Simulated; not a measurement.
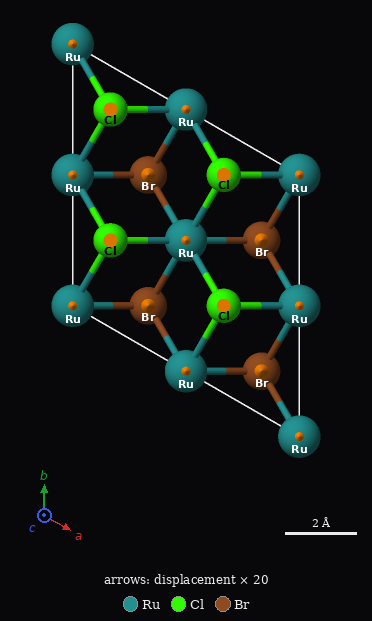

This is a relaxation of a slab of composition RuBrCl. The starting structure is drawn; orange arrows show the displacements (the part carried along by the change of the cell is left out), magnified 20 times.

A ball-and-stick model of the 2 × 2 repeat of the cell, outlined in the plane, without the vacuum, seen along the c axis.

Computed with DFT, LDA, plane waves, PAW.

Input file:
```yaml
crystal:
  lattice:
    - [3.6954924252, 0.0, 0.0]
    - [-1.8477462126, 3.2003903197, 0.0]
    - [0.0, 0.0, 29.9556252544]
  atoms:
    - { symbol: Ru, position: [0.0, 0.0, 0.3011555061] }
    - { symbol: Cl, position: [0.3333333333, 0.6666666667, 0.342362298] }
    - { symbol: Br, position: [0.6666666667, 0.3333333333, 0.2578154103] }
  periodic: [true, true, false]
kpoints:
  mp_grid: { grid: [12, 12, 1] }
hamiltonian:
  xc: lda
scf:
  occupations: { method: fermi_dirac, width: 0.02 }
relax:
  f_tol: 0.005
  cell: {}
```

Command:
```bash
dft run input.yaml --threads 4 --pin off --max-ram 5529MiB --backend cpu --events-out ev --progress --plain --runs-dir out
```

**What did the optimiser do to the structure, and how much energy did it gain?**

The energy falls by 0.104 eV per cell of the calculation in 5 accepted moves (6 points after the start). The largest force component goes from 0.81 to 0.0025 eV/Å. At 1 point the geometry stayed and the basis and grid were re-selected for the new cell (energy shift of 0.5 meV per cell of the calculation at most each time). Cl2 moves most relative to the cell and the layer's centre: 0.041 Å along the normal (−c). Largest moves by element: Cl 0.041 Å, Br 0.029 Å, Ru 0.012 Å. In the plane the drawn cell goes a 7.391 → 7.214 Å (−2.4 %), b 7.391 → 7.214 Å (−2.4 %). Some distances before and after: Ru1–Cl2 2.465 → 2.394 Å, Ru1–Br3 2.498 → 2.445 Å. Cost: 22 s on 4 threads of Arm Neoverse V1 (shared host), peak memory 0.56 GiB.
